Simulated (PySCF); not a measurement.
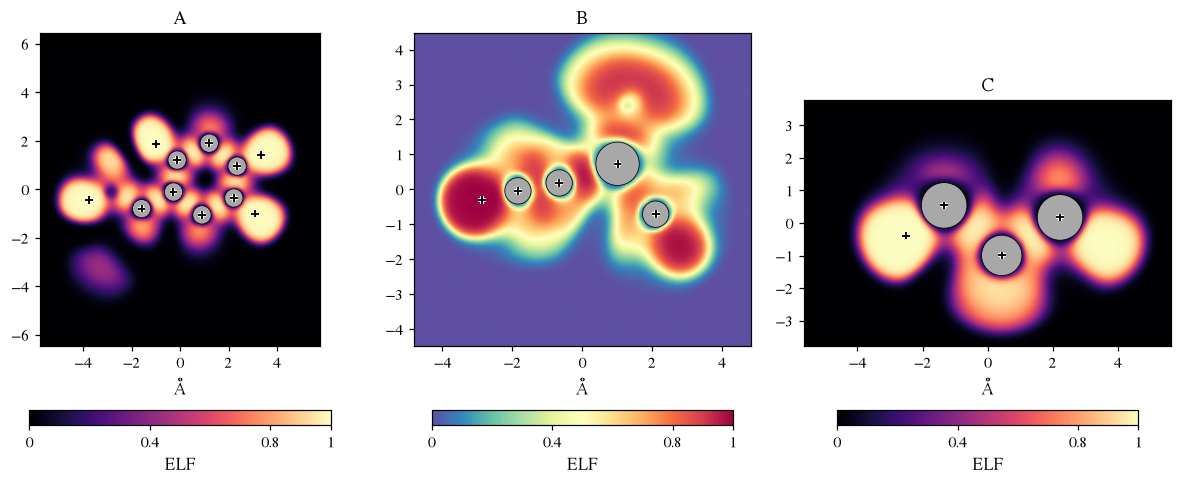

The electron localisation function of 3 systems, each on a plane through atoms (crosses mark nuclei in the plane; grey discs cover the cores).

Computed with PySCF, PBE0/pcSseg-1, SCF density, gas phase, non-relativistic.

System 1: C11H12, the plane of atoms C8, C7 and H17. Geometry: GFN2-xTB.

```yaml
atoms:
  - { symbol: C, position_ang: [4.4153, 0.4348, 0.1635] }
  - { symbol: C, position_ang: [3.3312, -0.0687, 0.2511] }
  - { symbol: C, position_ang: [2.0314, -0.6494, 0.3282] }
  - { symbol: C, position_ang: [1.5840, -1.6369, -0.7172] }
  - { symbol: C, position_ang: [0.9833, -0.2676, -0.7040] }
  - { symbol: C, position_ang: [-0.3997, 0.0205, -0.2484] }
  - { symbol: C, position_ang: [-1.3443, -0.8995, -0.1126] }
  - { symbol: C, position_ang: [-2.7315, -0.6174, 0.3719] }
  - { symbol: C, position_ang: [-2.9097, 0.7987, 0.8185] }
  - { symbol: C, position_ang: [-1.9788, 1.7253, 0.6831] }
  - { symbol: C, position_ang: [-0.6403, 1.4727, 0.0662] }
  - { symbol: H, position_ang: [5.3686, 0.8672, 0.1017] }
  - { symbol: H, position_ang: [1.6774, -0.8133, 1.3403] }
  - { symbol: H, position_ang: [0.9928, -2.4751, -0.3836] }
  - { symbol: H, position_ang: [2.2730, -1.8757, -1.5138] }
  - { symbol: H, position_ang: [1.3340, 0.4148, -1.4723] }
  - { symbol: H, position_ang: [-1.1482, -1.9328, -0.3653] }
  - { symbol: H, position_ang: [-3.4508, -0.8415, -0.4270] }
  - { symbol: H, position_ang: [-2.9749, -1.2969, 1.1987] }
  - { symbol: H, position_ang: [-3.8633, 1.0345, 1.2716] }
  - { symbol: H, position_ang: [-2.1539, 2.7375, 1.0226] }
  - { symbol: H, position_ang: [-0.5483, 2.0622, -0.8558] }
  - { symbol: H, position_ang: [0.1479, 1.8334, 0.7385] }
```

System 2: C4H3PS, the plane of atoms C2, P3 and C5. Geometry: GFN2-xTB.

| atom | x (Å) | y (Å) | z (Å) |
| --- | --- | --- | --- |
| C | 2.4600 | -0.4203 | 0.4910 |
| C | 1.3573 | -0.1224 | 0.1138 |
| P | -0.1425 | 0.4332 | -0.6178 |
| S | -0.0291 | 1.4798 | -2.2461 |
| C | -1.4318 | 0.4839 | 0.6498 |
| C | -1.4966 | -0.6360 | -0.0748 |
| H | 3.3979 | -0.7116 | 0.8673 |
| H | -1.9782 | 0.9955 | 1.4165 |
| H | -2.1236 | -1.4963 | -0.1977 |

System 3: FH6PSi2 (SMILES FP([SiH3])[SiH3]), the plane of atoms Si3, P2 and Si4. Geometry: GFN2-xTB, normal-mode sample at 600 K.

```xyz
10

F     0.3293    2.0778    0.4867
P     0.0392    0.9577   -0.7368
Si   -1.7609    0.1037    0.0394
Si    1.7687   -0.4800   -0.0788
H    -2.8812    1.0969    0.2658
H    -1.6415   -0.3407    1.4237
H    -1.8686   -1.1299   -0.8410
H     2.9450    0.2123   -0.6824
H     1.5739   -1.8540   -0.6014
H     1.7180   -0.7140    1.4522
```

Question: Match each panel to its system.

Answer: Panel A is system 1, C11H12: the plane holds C and H. C–C (1.32 Å): the ELF peaks at about 0.90 between the atoms; a multiple bond. Panel B is system 2, C4H3PS: the plane holds C, P and H. C–C (1.20 Å): the ELF peaks at about 0.85 between the atoms: a multiple bond. Panel C is system 3, FH6PSi2: the plane holds P, Si and H. Si–P (2.14 Å): the ELF peaks at about 0.95 between the atoms, as expected for localised, covalent bonding.

Time and hardware: 3 timed runs behind this (PBE0/pcSseg-1 NMR shielding; inputs of 9 to 23 atoms) took 13 to 69 s of wall time each, on one thread of Arm Neoverse V1. The hosts were shared with other jobs, which can slow a run.
